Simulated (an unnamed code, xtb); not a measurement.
## Ligand exchange: CH4O + NaI → HOI + CH3Na

Species: CH4O `CO`, singlet; NaI (Sodium Iodide), singlet; HOI (hypoiodous acid) `OI`, singlet; CH3Na `[CH3][Na]`, singlet. The partners trade CH3 for I: O–CH3 and Na–I bonds give way to O–I and Na–CH3.

Shapes, held fixed at every level: PBE0-D4/def2-TZVP. Programs: unnamed code, xtb 6.7.1. The zero-point and thermal change to 298 K, harmonic and unscaled (PBE0-D4/def2-TZVP), is -15.9 kJ/mol.

| level | kind | ΔH(298 K) (kJ/mol) | less CCSD(T)/def2-TZVPP | core time (sum over the molecules) |
| --- | --- | --- | --- | --- |
| GFN2-xTB | semi-empirical | +381.7 | +38.0 | – |
| PBE-D4/def2-TZVPP | GGA | +311.1 | -32.6 | 8.1 s |
| r2SCAN-D4/def2-TZVPP | meta-GGA | +347.1 | +3.4 | 15 s |
| B3LYP-D4/def2-TZVPP | global hybrid | +328.4 | -15.3 | 9.6 s |
| wB97M-V/def2-TZVPP | range-separated hybrid | +342.0 | -1.7 | 28 s |
| B2PLYP/def2-TZVPP | double hybrid | +338.5 | -5.2 | 13 s |
| MP2/def2-TZVPP | perturbation theory | +352.3 | +8.6 | – |
| CCSD(T)/def2-TZVPP | coupled cluster or CI | +343.7 | 0.0 | 31 s |

The highest level, CCSD(T)/def2-TZVPP, gives ΔH(298 K) = +343.7 kJ/mol; the levels span +311.1 to +381.7. The column of differences is taken from that level and isn't an error. No measured value is set beside it here. For atoms past krypton def2 sets carry core potentials with scalar relativity. Outer-core shells of I, Na are correlated, in sets that cover them unevenly. Core time is wall time times threads, on shared x86 and Arm servers, and rough.

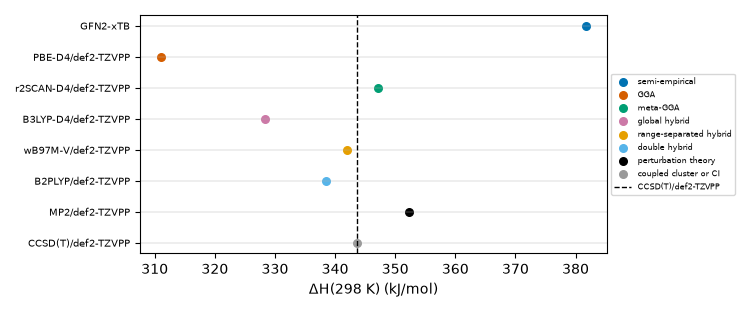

The values of the table, level by level.

Timing: 41 timed runs behind this, on 1 to 4 threads of various AMD EPYC, Arm Neoverse and Intel Xeon processors (where recorded). Of these: PBE0-D4/def2-TZVP vibrational analysis in the unnamed code (4 runs, 2 to 6 atoms), 5 to 29 s each on 2 to 4 threads. The times give a sense of scale. Some hosts were shared, and the unnamed code was a development build.
